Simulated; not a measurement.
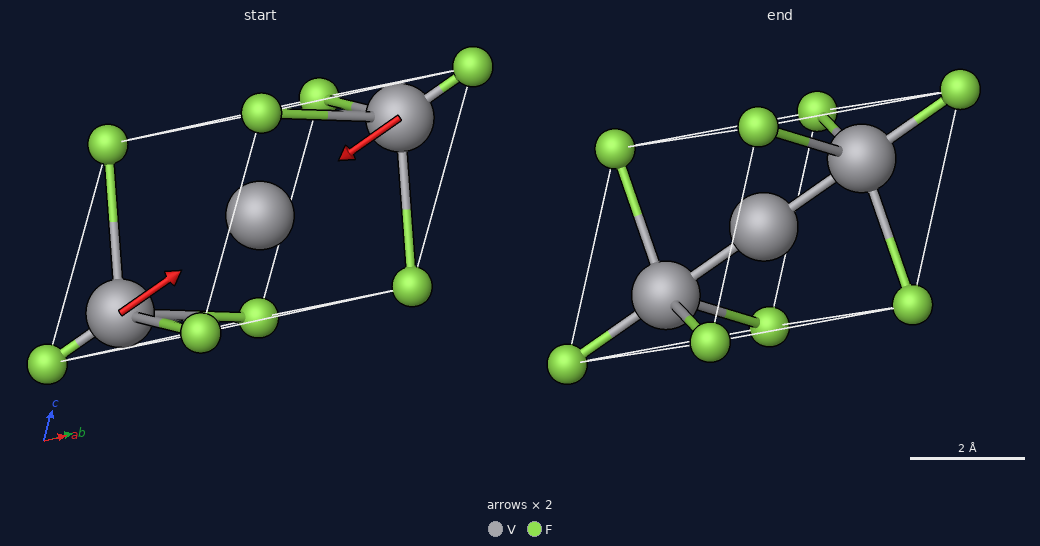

The structure of crystalline V3F (a generated structure, set up in R-3m) (coarse preliminary run) before (left) and after (right) a relaxation, at one scale. The red arrows give the displacements (the part carried along by the change of the cell is left out), 2 times their true length.

The picture is a ball-and-stick view of the cell of the calculation, seen from a free direction.

Method: DFT PBE, scalar-relativistic, plane waves, PAW.

Input file:
```yaml
crystal:
  lattice:
    - [2.23170974, 1.28847822, 3.13503349]
    - [-2.23170974, 1.28847822, 3.13503349]
    - [0.0, -2.57695644, 3.13503349]
  atoms:
    - { symbol: V, position: [0.17147367, 0.17147367, 0.17147367], spin: -2.0 }
    - { symbol: V, position: [0.82852633, 0.82852633, 0.82852633], spin: -2.0 }
    - { symbol: V, position: [0.5, 0.5, 0.5], spin: 2.0 }
    - { symbol: F, position: [0.0, 0.0, 0.0] }
basis:
  ecutwfc: 420
kpoints:
  mp_grid: { grid: [6, 6, 6] }
hamiltonian:
  xc: pbe
scf:
  occupations: { method: gaussian, width: 0.1 }
  lower_state_search: "off"
output:
  forces: true
  stress: true
  eigenvalues: true
  populations: true
magnetization:
  spin_polarized: true
relax:
  adjacent_minimum: "off"
  f_tol: 0.04
  max_steps: 70
  cell: { stress_tol: 0.4 }
```

Run as
```bash
dft run input.yaml --threads 1 --pin off --max-ram 2560MiB --backend cpu --events-out ev --progress --plain --runs-dir out
```

Describe what moved and what it gained.

Answer. The energy falls by 634 meV per atom in 10 accepted moves (11 points after the start). The largest force component goes from 8 to 0.0019 eV/Å. The pressure goes from 31.30 to 0.08 GPa. The SCF was repeated once at an unchanged geometry on a basis and grid sized afresh for the cell, which shifted the energy by 0.3 meV per atom at most. The largest moves relative to the cell, 0.69 Å, are those of V1 and V2. V2 goes along [−1 −1 −1]. F stays in place. The volume changes by −2.9 %, with a = b = c 4.058 → 3.920 Å (−3.4 %), α 66.7° → 71.4°, β 66.7° → 71.4°, γ 66.7° → 71.4°. Some distances before and after: V1–V2 3.989 → 3.004 Å, V1–V3 3.090 → 2.163 Å, V1–F4 1.613 → 2.180 Å, V1–V2 (another image) 2.579 → 3.021 Å. New bonds form: V1–V3 (3.09 → 2.16 Å), V2–V3 (3.09 → 2.16 Å). Bond angles that change, for instance: V3–V1–F4 89.0° → 74.5°, V3–V1–V3 120.0° → 113.1°, V1–V3–V2 60.0° → 66.9°. The space group stays R-3m (No. 166). The program noted that the starting moments weren't kept. The run may lie on a higher electronic state than the lowest, so the end point isn't shown to be the ground-state structure.

Run time: the PBE cell relaxation behind this (4 atoms in its input) took 2.4 min of wall time on one thread of Arm Neoverse V1, with a peak memory of 0.41 GiB. The host was shared, so the time is rough. The program was a development build.
